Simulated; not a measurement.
**Run report: SnH₅O₃F, molecular dynamics (part 1 of 5)**

- system: SnH₅O₃F
- method: RKS r2SCAN-D4/def2-SVP

It belongs to a series of runs on one base structure; here: dynamics from the highest image of the converged band. Figures and captions count atoms from 1; the log counts them from 0 in places.

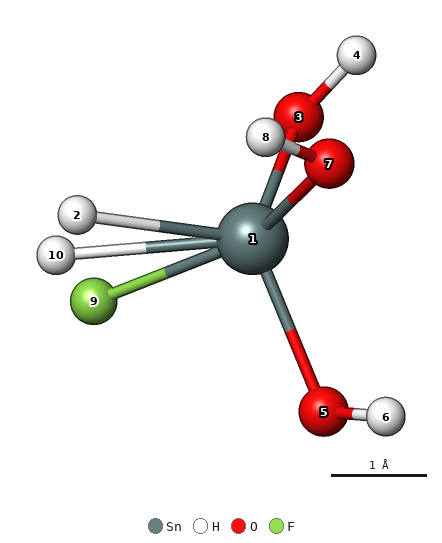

Figure 1. The structure as given in the input (ball-and-stick view, seen at a tilt; atoms are numbered from 1 in the order of the input). Sticks mark near contacts. Bond lengths as drawn: F–Sn 2.12 Å, H–O 0.97 Å, H–Sn 2.02 to 2.08 Å and O–Sn 1.97 to 1.99 Å.

The input
```yaml
crystal:
  periodic: [false, false, false]
  atoms:
    - { symbol: Sn, position_ang: [0.154174, 0.248614, -0.006233] }
    - { symbol: H, position_ang: [-0.023015, -0.199374, 1.958301] }
    - { symbol: O, position_ang: [1.903124, -0.167424, -0.803506] }
    - { symbol: H, position_ang: [1.806301, -0.976105, -1.330823] }
    - { symbol: O, position_ang: [-0.927988, 1.735558, -0.703299] }
    - { symbol: H, position_ang: [-1.675752, 1.353824, -1.189976] }
    - { symbol: O, position_ang: [-0.954134, -1.342714, -0.46641] }
    - { symbol: H, position_ang: [-1.214993, -1.845105, 0.318716] }
    - { symbol: F, position_ang: [1.066841, 1.542429, 1.403762] }
    - { symbol: H, position_ang: [0.510144, 0.621295, 2.004167] }
basis:
  gaussian: { orbitals: def2-SVP }
hamiltonian:
  xc: r2scan
  dispersion: d4
md:
  timestep: 0.5
  n_steps: 200
  ensemble: nve
  temperature: 100.0
  initial_velocities: maxwell_boltzmann
  seed: 2964
```

Launched with:
```bash
dft run input.yaml --threads 4 --pin off --max-ram 5120MiB --backend cpu --events-out ev --progress --plain --runs-dir out
```

Log
```
Engine: dft, aarch64-unknown-linux-gnu
Functional definition: r2SCAN
  parameter k0 = 0.174
  parameter k1 = 0.065
  parameter a1 = 4.9479
  exchange = r2scan_x(k0 = k0, k1 = k1, a1 = a1)
  correlation = r2scan_c
1158 factors; their error is unknown
mean field evaluation 1: about -14746.2721 eV, gradient 9.2e1 eV
mean field evaluation 2: about -14687.4107 eV, gradient 1.9e2 eV
mean field evaluation 4: about -14760.9481 eV, gradient 1.6e1 eV
mean field evaluation 8: about -14761.4481 eV, gradient 3.6e-2 eV
mean field evaluation 16: about -14761.4192 eV, gradient 3.9e-5 eV
mean field -14761.41921015 eV, -542.4721503238 hartree, gradient 4.0e-5 eV, S^2 0.000000; 0 other end points of the search recorded, 0 dependent functions left out
the calculation of the forces begins
reference -14761.41922229 eV, -542.4721507698 hartree; 30, 30 occupied and 77, 77 virtual orbitals, 1158 factors
md step     0: t =     0.00 fs  T =   100.0 K  F+E_penalty+E_count = -14761.46470105 eV  E_kin = 0.103408 eV  conserved = -14761.36129306 eV  (29 SCF iters)
these checks for a lower state are left out or cut short: starts, cluster_reference, orbital_swaps, neighbouring_geometries, increment
1158 factors; their error is unknown
mean field -14761.41791654 eV, -542.4721027843 hartree, gradient 2.7e-5 eV, S^2 0.000000; 0 other end points of the search recorded, 0 dependent functions left out
the calculation of the forces begins
reference -14761.41792867 eV, -542.4721032301 hartree; 30, 30 occupied and 77, 77 virtual orbitals, 1158 factors
md step     1: t =     0.50 fs  T =    98.8 K  F+E_penalty+E_count = -14761.46339710 eV  E_kin = 0.102140 eV  conserved = -14761.36125695 eV  (32 SCF iters)
[... from here on the SCF iterations and repeated set-up lines of each step are left out, up to the last step ...]
md step     2: t =     1.00 fs  T =    95.7 K  F+E_penalty+E_count = -14761.46016784 eV  E_kin = 0.099000 eV  conserved = -14761.36116772 eV  (32 SCF iters)
md step     3: t =     1.50 fs  T =    92.2 K  F+E_penalty+E_count = -14761.45639126 eV  E_kin = 0.095321 eV  conserved = -14761.36107033 eV  (32 SCF iters)
md step     4: t =     2.00 fs  T =    89.5 K  F+E_penalty+E_count = -14761.45356323 eV  E_kin = 0.092545 eV  conserved = -14761.36101774 eV  (32 SCF iters)
md step     5: t =     2.50 fs  T =    88.4 K  F+E_penalty+E_count = -14761.45249043 eV  E_kin = 0.091452 eV  conserved = -14761.36103849 eV  (32 SCF iters)
md step     6: t =     3.00 fs  T =    88.7 K  F+E_penalty+E_count = -14761.45285835 eV  E_kin = 0.091741 eV  conserved = -14761.36111779 eV  (32 SCF iters)
md step     7: t =     3.50 fs  T =    89.2 K  F+E_penalty+E_count = -14761.45345433 eV  E_kin = 0.092247 eV  conserved = -14761.36120761 eV  (33 SCF iters)
md step     8: t =     4.00 fs  T =    88.6 K  F+E_penalty+E_count = -14761.45289660 eV  E_kin = 0.091639 eV  conserved = -14761.36125736 eV  (32 SCF iters)
md step     9: t =     4.50 fs  T =    86.2 K  F+E_penalty+E_count = -14761.45041094 eV  E_kin = 0.089169 eV  conserved = -14761.36124211 eV  (31 SCF iters)
md step    10: t =     5.00 fs  T =    82.3 K  F+E_penalty+E_count = -14761.44622472 eV  E_kin = 0.085053 eV  conserved = -14761.36117130 eV  (32 SCF iters)
md step    11: t =     5.50 fs  T =    77.7 K  F+E_penalty+E_count = -14761.44143200 eV  E_kin = 0.080353 eV  conserved = -14761.36107924 eV  (32 SCF iters)
md step    12: t =     6.00 fs  T =    73.9 K  F+E_penalty+E_count = -14761.43747181 eV  E_kin = 0.076466 eV  conserved = -14761.36100539 eV  (33 SCF iters)
md step    13: t =     6.50 fs  T =    72.1 K  F+E_penalty+E_count = -14761.43550701 eV  E_kin = 0.074528 eV  conserved = -14761.36097892 eV  (33 SCF iters)
md step    14: t =     7.00 fs  T =    72.5 K  F+E_penalty+E_count = -14761.43596338 eV  E_kin = 0.074955 eV  conserved = -14761.36100839 eV  (33 SCF iters)
md step    15: t =     7.50 fs  T =    74.8 K  F+E_penalty+E_count = -14761.43839361 eV  E_kin = 0.077314 eV  conserved = -14761.36107918 eV  (33 SCF iters)
md step    16: t =     8.00 fs  T =    77.9 K  F+E_penalty+E_count = -14761.44170884 eV  E_kin = 0.080551 eV  conserved = -14761.36115833 eV  (32 SCF iters)
md step    17: t =     8.50 fs  T =    80.7 K  F+E_penalty+E_count = -14761.44470082 eV  E_kin = 0.083495 eV  conserved = -14761.36120572 eV  (31 SCF iters)
md step    18: t =     9.00 fs  T =    82.7 K  F+E_penalty+E_count = -14761.44666484 eV  E_kin = 0.085472 eV  conserved = -14761.36119258 eV  (30 SCF iters)
md step    19: t =     9.50 fs  T =    83.9 K  F+E_penalty+E_count = -14761.44784206 eV  E_kin = 0.086724 eV  conserved = -14761.36111766 eV  (32 SCF iters)
md step    20: t =    10.00 fs  T =    85.5 K  F+E_penalty+E_count = -14761.44942301 eV  E_kin = 0.088409 eV  conserved = -14761.36101414 eV  (31 SCF iters)
md step    21: t =    10.50 fs  T =    89.1 K  F+E_penalty+E_count = -14761.45302675 eV  E_kin = 0.092091 eV  conserved = -14761.36093540 eV  (32 SCF iters)
md step    22: t =    11.00 fs  T =    95.7 K  F+E_penalty+E_count = -14761.45988253 eV  E_kin = 0.098958 eV  conserved = -14761.36092417 eV  (32 SCF iters)
md step    23: t =    11.50 fs  T =   105.6 K  F+E_penalty+E_count = -14761.47017912 eV  E_kin = 0.109193 eV  conserved = -14761.36098566 eV  (31 SCF iters)
md step    24: t =    12.00 fs  T =   117.9 K  F+E_penalty+E_count = -14761.48298989 eV  E_kin = 0.121907 eV  conserved = -14761.36108337 eV  (31 SCF iters)
md step    25: t =    12.50 fs  T =   131.2 K  F+E_penalty+E_count = -14761.49682365 eV  E_kin = 0.135660 eV  conserved = -14761.36116356 eV  (31 SCF iters)
md step    26: t =    13.00 fs  T =   144.3 K  F+E_penalty+E_count = -14761.51044612 eV  E_kin = 0.149259 eV  conserved = -14761.36118721 eV  (31 SCF iters)
md step    27: t =    13.50 fs  T =   157.0 K  F+E_penalty+E_count = -14761.52348939 eV  E_kin = 0.162342 eV  conserved = -14761.36114785 eV  (32 SCF iters)
md step    28: t =    14.00 fs  T =   169.7 K  F+E_penalty+E_count = -14761.53656255 eV  E_kin = 0.175493 eV  conserved = -14761.36107000 eV  (32 SCF iters)
md step    29: t =    14.50 fs  T =   183.6 K  F+E_penalty+E_count = -14761.55088341 eV  E_kin = 0.189891 eV  conserved = -14761.36099274 eV  (31 SCF iters)
md step    30: t =    15.00 fs  T =   199.9 K  F+E_penalty+E_count = -14761.56767090 eV  E_kin = 0.206719 eV  conserved = -14761.36095196 eV  (32 SCF iters)
md step    31: t =    15.50 fs  T =   219.1 K  F+E_penalty+E_count = -14761.58757865 eV  E_kin = 0.226611 eV  conserved = -14761.36096774 eV  (32 SCF iters)
md step    32: t =    16.00 fs  T =   241.1 K  F+E_penalty+E_count = -14761.61038067 eV  E_kin = 0.249343 eV  conserved = -14761.36103742 eV  (32 SCF iters)
md step    33: t =    16.50 fs  T =   264.9 K  F+E_penalty+E_count = -14761.63501695 eV  E_kin = 0.273881 eV  conserved = -14761.36113584 eV  (32 SCF iters)
md step    34: t =    17.00 fs  T =   288.9 K  F+E_penalty+E_count = -14761.65999444 eV  E_kin = 0.298772 eV  conserved = -14761.36122249 eV  (32 SCF iters)
md step    35: t =    17.50 fs  T =   312.1 K  F+E_penalty+E_count = -14761.68401662 eV  E_kin = 0.322758 eV  conserved = -14761.36125861 eV  (32 SCF iters)
md step    36: t =    18.00 fs  T =   334.0 K  F+E_penalty+E_count = -14761.70657783 eV  E_kin = 0.345350 eV  conserved = -14761.36122776 eV  (32 SCF iters)
md step    37: t =    18.50 fs  T =   355.0 K  F+E_penalty+E_count = -14761.72820886 eV  E_kin = 0.367061 eV  conserved = -14761.36114786 eV  (30 SCF iters)
md step    38: t =    19.00 fs  T =   376.3 K  F+E_penalty+E_count = -14761.75019095 eV  E_kin = 0.389125 eV  conserved = -14761.36106563 eV  (32 SCF iters)
md step    39: t =    19.50 fs  T =   399.2 K  F+E_penalty+E_count = -14761.77382758 eV  E_kin = 0.412795 eV  conserved = -14761.36103307 eV  (31 SCF iters)
md step    40: t =    20.00 fs  T =   424.1 K  F+E_penalty+E_count = -14761.79964054 eV  E_kin = 0.438563 eV  conserved = -14761.36107720 eV  (32 SCF iters)
md step    41: t =    20.50 fs  T =   450.4 K  F+E_penalty+E_count = -14761.82696804 eV  E_kin = 0.465789 eV  conserved = -14761.36117889 eV  (32 SCF iters)
md step    42: t =    21.00 fs  T =   476.7 K  F+E_penalty+E_count = -14761.85425231 eV  E_kin = 0.492967 eV  conserved = -14761.36128557 eV  (31 SCF iters)
md step    43: t =    21.50 fs  T =   501.4 K  F+E_penalty+E_count = -14761.87983328 eV  E_kin = 0.518487 eV  conserved = -14761.36134620 eV  (31 SCF iters)
md step    44: t =    22.00 fs  T =   523.6 K  F+E_penalty+E_count = -14761.90274122 eV  E_kin = 0.541403 eV  conserved = -14761.36133815 eV  (31 SCF iters)
md step    45: t =    22.50 fs  T =   543.3 K  F+E_penalty+E_count = -14761.92306687 eV  E_kin = 0.561793 eV  conserved = -14761.36127379 eV  (32 SCF iters)
md step    46: t =    23.00 fs  T =   561.5 K  F+E_penalty+E_count = -14761.94179181 eV  E_kin = 0.580604 eV  conserved = -14761.36118798 eV  (31 SCF iters)
md step    47: t =    23.50 fs  T =   579.4 K  F+E_penalty+E_count = -14761.96023548 eV  E_kin = 0.599111 eV  conserved = -14761.36112438 eV  (32 SCF iters)
md step    48: t =    24.00 fs  T =   597.9 K  F+E_penalty+E_count = -14761.97938208 eV  E_kin = 0.618268 eV  conserved = -14761.36111377 eV  (32 SCF iters)
md step    49: t =    24.50 fs  T =   617.2 K  F+E_penalty+E_count = -14761.99938981 eV  E_kin = 0.638225 eV  conserved = -14761.36116445 eV  (31 SCF iters)
md step    50: t =    25.00 fs  T =   636.5 K  F+E_penalty+E_count = -14762.01946463 eV  E_kin = 0.658206 eV  conserved = -14761.36125840 eV  (30 SCF iters)
md step    51: t =    25.50 fs  T =   654.5 K  F+E_penalty+E_count = -14762.03815428 eV  E_kin = 0.676800 eV  conserved = -14761.36135461 eV  (32 SCF iters, 3 dispersion substeps)
md step    52: t =    26.00 fs  T =   669.7 K  F+E_penalty+E_count = -14762.05398201 eV  E_kin = 0.692574 eV  conserved = -14761.36140781 eV  (32 SCF iters, 3 dispersion substeps)
md step    53: t =    26.50 fs  T =   681.5 K  F+E_penalty+E_count = -14762.06614615 eV  E_kin = 0.704755 eV  conserved = -14761.36139108 eV  (32 SCF iters, 3 dispersion substeps)
md step    54: t =    27.00 fs  T =   690.1 K  F+E_penalty+E_count = -14762.07493712 eV  E_kin = 0.713627 eV  conserved = -14761.36130989 eV  (30 SCF iters, 3 dispersion substeps)
md step    55: t =    27.50 fs  T =   696.7 K  F+E_penalty+E_count = -14762.08163200 eV  E_kin = 0.720426 eV  conserved = -14761.36120640 eV  (32 SCF iters, 3 dispersion substeps)
md step    56: t =    28.00 fs  T =   702.7 K  F+E_penalty+E_count = -14762.08782713 eV  E_kin = 0.726684 eV  conserved = -14761.36114282 eV  (31 SCF iters, 3 dispersion substeps)
md step    57: t =    28.50 fs  T =   709.2 K  F+E_penalty+E_count = -14762.09450326 eV  E_kin = 0.733345 eV  conserved = -14761.36115870 eV  (29 SCF iters, 3 dispersion substeps)
md step    58: t =    29.00 fs  T =   715.8 K  F+E_penalty+E_count = -14762.10142065 eV  E_kin = 0.740174 eV  conserved = -14761.36124662 eV  (31 SCF iters, 3 dispersion substeps)
md step    59: t =    29.50 fs  T =   721.3 K  F+E_penalty+E_count = -14762.10723671 eV  E_kin = 0.745881 eV  conserved = -14761.36135541 eV  (31 SCF iters, 3 dispersion substeps)
md step    60: t =    30.00 fs  T =   724.2 K  F+E_penalty+E_count = -14762.11027332 eV  E_kin = 0.748847 eV  conserved = -14761.36142636 eV  (31 SCF iters, 3 dispersion substeps)
md step    61: t =    30.50 fs  T =   723.3 K  F+E_penalty+E_count = -14762.10942355 eV  E_kin = 0.747998 eV  conserved = -14761.36142563 eV  (32 SCF iters, 3 dispersion substeps)
md step    62: t =    31.00 fs  T =   718.8 K  F+E_penalty+E_count = -14762.10468877 eV  E_kin = 0.743331 eV  conserved = -14761.36135760 eV  (32 SCF iters, 3 dispersion substeps)
md step    63: t =    31.50 fs  T =   711.6 K  F+E_penalty+E_count = -14762.09711123 eV  E_kin = 0.735850 eV  conserved = -14761.36126130 eV  (30 SCF iters, 3 dispersion substeps)
md step    64: t =    32.00 fs  T =   703.1 K  F+E_penalty+E_count = -14762.08820742 eV  E_kin = 0.727031 eV  conserved = -14761.36117654 eV  (31 SCF iters, 3 dispersion substeps)
md step    65: t =    32.50 fs  T =   694.5 K  F+E_penalty+E_count = -14762.07929457 eV  E_kin = 0.718151 eV  conserved = -14761.36114313 eV  (32 SCF iters, 3 dispersion substeps)
md step    66: t =    33.00 fs  T =   686.3 K  F+E_penalty+E_count = -14762.07090996 eV  E_kin = 0.709739 eV  conserved = -14761.36117100 eV  (31 SCF iters, 3 dispersion substeps)
md step    67: t =    33.50 fs  T =   678.3 K  F+E_penalty+E_count = -14762.06264274 eV  E_kin = 0.701401 eV  conserved = -14761.36124153 eV  (31 SCF iters, 3 dispersion substeps)
md step    68: t =    34.00 fs  T =   669.3 K  F+E_penalty+E_count = -14762.05341471 eV  E_kin = 0.692097 eV  conserved = -14761.36131811 eV  (31 SCF iters, 3 dispersion substeps)
md step    69: t =    34.50 fs  T =   658.3 K  F+E_penalty+E_count = -14762.04205897 eV  E_kin = 0.680701 eV  conserved = -14761.36135752 eV  (32 SCF iters, 3 dispersion substeps)
md step    70: t =    35.00 fs  T =   644.7 K  F+E_penalty+E_count = -14762.02798230 eV  E_kin = 0.666648 eV  conserved = -14761.36133469 eV  (32 SCF iters, 3 dispersion substeps)
md step    71: t =    35.50 fs  T =   628.9 K  F+E_penalty+E_count = -14762.01157252 eV  E_kin = 0.650323 eV  conserved = -14761.36124937 eV  (32 SCF iters, 3 dispersion substeps)
md step    72: t =    36.00 fs  T =   612.2 K  F+E_penalty+E_count = -14761.99419315 eV  E_kin = 0.633063 eV  conserved = -14761.36113031 eV  (32 SCF iters, 3 dispersion substeps)
md step    73: t =    36.50 fs  T =   596.3 K  F+E_penalty+E_count = -14761.97767574 eV  E_kin = 0.616636 eV  conserved = -14761.36103954 eV  (32 SCF iters, 3 dispersion substeps)
md step    74: t =    37.00 fs  T =   582.6 K  F+E_penalty+E_count = -14761.96343878 eV  E_kin = 0.602424 eV  conserved = -14761.36101502 eV  (30 SCF iters, 3 dispersion substeps)
md step    75: t =    37.50 fs  T =   571.3 K  F+E_penalty+E_count = -14761.95187324 eV  E_kin = 0.590813 eV  conserved = -14761.36106050 eV  (30 SCF iters, 3 dispersion substeps)
md step    76: t =    38.00 fs  T =   562.0 K  F+E_penalty+E_count = -14761.94230069 eV  E_kin = 0.581163 eV  conserved = -14761.36113810 eV  (29 SCF iters, 3 dispersion substeps)
md step    77: t =    38.50 fs  T =   553.5 K  F+E_penalty+E_count = -14761.93354066 eV  E_kin = 0.572345 eV  conserved = -14761.36119565 eV  (31 SCF iters, 3 dispersion substeps)
md step    78: t =    39.00 fs  T =   545.0 K  F+E_penalty+E_count = -14761.92472290 eV  E_kin = 0.563529 eV  conserved = -14761.36119388 eV  (31 SCF iters, 3 dispersion substeps)
md step    79: t =    39.50 fs  T =   536.5 K  F+E_penalty+E_count = -14761.91586762 eV  E_kin = 0.554735 eV  conserved = -14761.36113297 eV  (32 SCF iters, 3 dispersion substeps)
md step    80: t =    40.00 fs  T =   528.8 K  F+E_penalty+E_count = -14761.90791196 eV  E_kin = 0.546870 eV  conserved = -14761.36104225 eV  (31 SCF iters, 3 dispersion substeps)
md step    81: t =    40.50 fs  T =   523.5 K  F+E_penalty+E_count = -14761.90227765 eV  E_kin = 0.541320 eV  conserved = -14761.36095806 eV  (31 SCF iters, 3 dispersion substeps)
md step    82: t =    41.00 fs  T =   521.6 K  F+E_penalty+E_count = -14761.90028261 eV  E_kin = 0.539368 eV  conserved = -14761.36091417 eV  (31 SCF iters, 3 dispersion substeps)
md step    83: t =    41.50 fs  T =   523.8 K  F+E_penalty+E_count = -14761.90262079 eV  E_kin = 0.541697 eV  conserved = -14761.36092414 eV  (31 SCF iters, 3 dispersion substeps)
md step    84: t =    42.00 fs  T =   530.1 K  F+E_penalty+E_count = -14761.90912896 eV  E_kin = 0.548145 eV  conserved = -14761.36098406 eV  (32 SCF iters, 3 dispersion substeps)
md step    85: t =    42.50 fs  T =   539.4 K  F+E_penalty+E_count = -14761.91886838 eV  E_kin = 0.557799 eV  conserved = -14761.36106891 eV  (32 SCF iters, 3 dispersion substeps)
md step    86: t =    43.00 fs  T =   550.6 K  F+E_penalty+E_count = -14761.93050942 eV  E_kin = 0.569367 eV  conserved = -14761.36114256 eV  (32 SCF iters, 3 dispersion substeps)
md step    87: t =    43.50 fs  T =   562.5 K  F+E_penalty+E_count = -14761.94288916 eV  E_kin = 0.581714 eV  conserved = -14761.36117473 eV  (32 SCF iters, 3 dispersion substeps)
md step    88: t =    44.00 fs  T =   574.8 K  F+E_penalty+E_count = -14761.95550340 eV  E_kin = 0.594352 eV  conserved = -14761.36115114 eV  (32 SCF iters, 3 dispersion substeps)
md step    89: t =    44.50 fs  T =   587.6 K  F+E_penalty+E_count = -14761.96872113 eV  E_kin = 0.607637 eV  conserved = -14761.36108374 eV  (31 SCF iters, 3 dispersion substeps)
md step    90: t =    45.00 fs  T =   602.0 K  F+E_penalty+E_count = -14761.98355641 eV  E_kin = 0.622538 eV  conserved = -14761.36101825 eV  (31 SCF iters, 3 dispersion substeps)
md step    91: t =    45.50 fs  T =   618.9 K  F+E_penalty+E_count = -14762.00099691 eV  E_kin = 0.639997 eV  conserved = -14761.36100028 eV  (31 SCF iters, 3 dispersion substeps)
md step    92: t =    46.00 fs  T =   638.5 K  F+E_penalty+E_count = -14762.02129797 eV  E_kin = 0.660246 eV  conserved = -14761.36105190 eV  (30 SCF iters, 3 dispersion substeps)
md step    93: t =    46.50 fs  T =   660.0 K  F+E_penalty+E_count = -14762.04365539 eV  E_kin = 0.682500 eV  conserved = -14761.36115494 eV  (30 SCF iters, 3 dispersion substeps)
md step    94: t =    47.00 fs  T =   682.0 K  F+E_penalty+E_count = -14762.06648293 eV  E_kin = 0.705222 eV  conserved = -14761.36126107 eV  (30 SCF iters, 3 dispersion substeps)
md step    95: t =    47.50 fs  T =   702.9 K  F+E_penalty+E_count = -14762.08813900 eV  E_kin = 0.726815 eV  conserved = -14761.36132434 eV  (30 SCF iters, 3 dispersion substeps)
md step    96: t =    48.00 fs  T =   721.7 K  F+E_penalty+E_count = -14762.10762494 eV  E_kin = 0.746298 eV  conserved = -14761.36132687 eV  (30 SCF iters, 3 dispersion substeps)
md step    97: t =    48.50 fs  T =   738.4 K  F+E_penalty+E_count = -14762.12489356 eV  E_kin = 0.763616 eV  conserved = -14761.36127729 eV  (30 SCF iters)
md step    98: t =    49.00 fs  T =   753.8 K  F+E_penalty+E_count = -14762.14070354 eV  E_kin = 0.779495 eV  conserved = -14761.36120824 eV  (30 SCF iters)
md step    99: t =    49.50 fs  T =   768.8 K  F+E_penalty+E_count = -14762.15612251 eV  E_kin = 0.794967 eV  conserved = -14761.36115575 eV  (30 SCF iters)
md step   100: t =    50.00 fs  T =   784.1 K  F+E_penalty+E_count = -14762.17195679 eV  E_kin = 0.810809 eV  conserved = -14761.36114766 eV  (30 SCF iters)
md step   101: t =    50.50 fs  T =   799.9 K  F+E_penalty+E_count = -14762.18831340 eV  E_kin = 0.827120 eV  conserved = -14761.36119296 eV  (30 SCF iters)
md step   102: t =    51.00 fs  T =   815.4 K  F+E_penalty+E_count = -14762.20445402 eV  E_kin = 0.843176 eV  conserved = -14761.36127803 eV  (30 SCF iters)
md step   103: t =    51.50 fs  T =   829.4 K  F+E_penalty+E_count = -14762.21902395 eV  E_kin = 0.857657 eV  conserved = -14761.36136709 eV  (30 SCF iters)
md step   104: t =    52.00 fs  T =   840.5 K  F+E_penalty+E_count = -14762.23060946 eV  E_kin = 0.869191 eV  conserved = -14761.36141868 eV  (30 SCF iters)
md step   105: t =    52.50 fs  T =   848.1 K  F+E_penalty+E_count = -14762.23839227 eV  E_kin = 0.876990 eV  conserved = -14761.36140199 eV  (30 SCF iters)
md step   106: t =    53.00 fs  T =   852.2 K  F+E_penalty+E_count = -14762.24260059 eV  E_kin = 0.881279 eV  conserved = -14761.36132174 eV  (30 SCF iters)
```

The r2SCAN-D4/def2-SVP dynamics run behind this (10 atoms in its input) took 5.2 min of wall time on 4 threads of Arm Neoverse V2, with a peak memory of 0.18 GiB. The host was shared with other jobs. The program was a development build.
